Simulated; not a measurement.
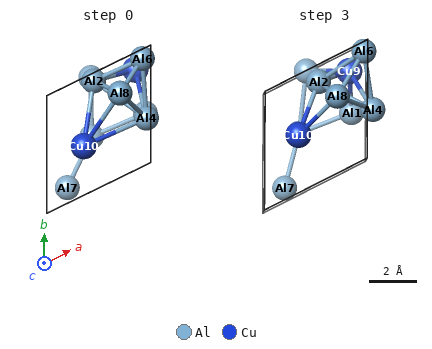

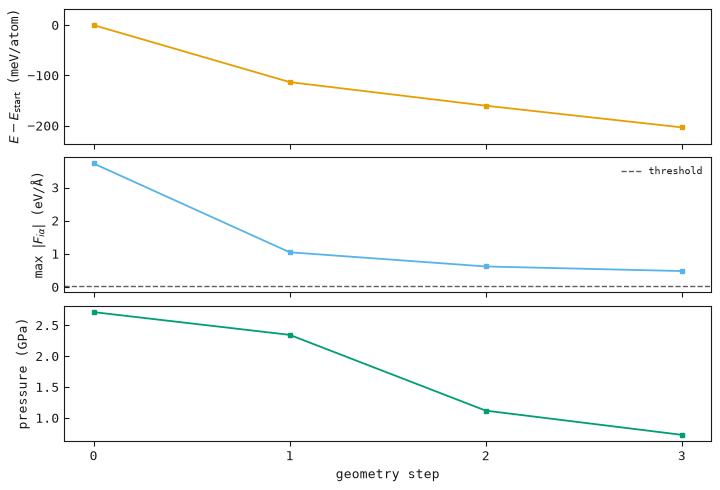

First and last geometry of a relaxation of a crystal of Al4Cu (a generated structure, set up in P1) (coarse preliminary run), with the history of the run. A ball-and-stick model of the cell of the calculation, reduced to other axes, seen along the c axis. Lengths and directions refer to the drawn axes.

Computed with DFT PBE, scalar-relativistic, plane waves, PAW.

Input file:
```yaml
crystal:
  lattice:
    - [-0.0572427007, -3.6788977927, -3.7494802573]
    - [-3.7262193483, -0.0436330164, -3.7630899416]
    - [3.6713903041, 3.6648978016, -7.4277178227]
  atoms:
    - { symbol: Al, position: [0.4076772588, 0.948922355, 0.2021336564] }
    - { symbol: Al, position: [0.9488683667, 0.4516829126, 0.6681014986] }
    - { symbol: Al, position: [0.4239266484, 0.4241003503, 0.1802307554] }
    - { symbol: Al, position: [0.9498254641, 0.9590442134, 0.6951152666] }
    - { symbol: Al, position: [0.9285154811, 0.4332938467, 0.1710754099] }
    - { symbol: Al, position: [0.4474446437, 0.9201018119, 0.713733722] }
    - { symbol: Al, position: [0.2383387841, 0.19865416, 0.4294199003] }
    - { symbol: Al, position: [0.6619816917, 0.7052212383, 0.9145170533] }
    - { symbol: Cu, position: [0.9077914082, 0.8525572288, 0.3856195343] }
    - { symbol: Cu, position: [0.3356302532, 0.356421883, 0.8900532032] }
basis:
  ecutwfc: 420
kpoints:
  mp_grid: { grid: [6, 6, 6] }
hamiltonian:
  xc: pbe
scf:
  occupations: { method: gaussian, width: 0.2 }
  lower_state_search: "off"
output:
  forces: true
  stress: true
  eigenvalues: true
relax:
  adjacent_minimum: "off"
  f_tol: 0.025
  max_steps: 60
  cell: { stress_tol: 0.25 }
```

Command:
```bash
dft run input.yaml --threads 1 --pin off --max-ram 2560MiB --backend cpu --events-out ev --progress --plain --runs-dir out
```

> Did the run converge, and what did it change?

The run was cut off at its time limit before the relaxation converged, so the last structure is only a point on the way. Over 3 geometry steps the energy falls by 203 meV per atom. Largest force component: 3.7 eV/Å at the start, 0.48 eV/Å at the end. Pressure: 2.71 GPa at the start and 0.73 GPa at the end. Al4 moves most relative to the cell: 0.48 Å roughly along [3 0 −1]. By element the largest moves are Al 0.48 Å, Cu 0.39 Å. The volume changes by −2.0 %, with a 5.165 → 5.154 Å (−0.2 %), b 5.253 → 5.319 Å (+1.3 %), c 9.020 → 8.958 Å (−0.7 %), α 73.5° → 72.0°, β 73.7° → 72.1°, γ 61.1° → 59.8°. Near-neighbour distances that change, for instance: Al8–Cu10 3.188 → 3.829 Å, Al5–Cu9 3.155 → 2.603 Å, Al4–Cu10 3.081 → 3.539 Å, Al6–Cu9 3.203 → 3.651 Å. Bond angles that change, for instance: Al3–Cu9–Al4 125.3° → 145.1°, Al2–Cu9–Al3 98.3° → 111.0°, Al5–Cu9–Al7 142.5° → 151.9°. The space group stays P1 (No. 1). The run took 8.3 min on 1 thread of Arm Neoverse V2, with other jobs on the host, peak memory 0.85 GiB.

```tsv
step	E − E(0), meV/atom	largest force component, eV/Å	pressure, GPa	volume, Å³/atom
0	0.00	3.7245	2.71	20.244
1	-113.16	1.0489	2.35	19.737
2	-160.07	0.6208	1.12	19.924
3	-203.14	0.4824	0.73	19.831
```
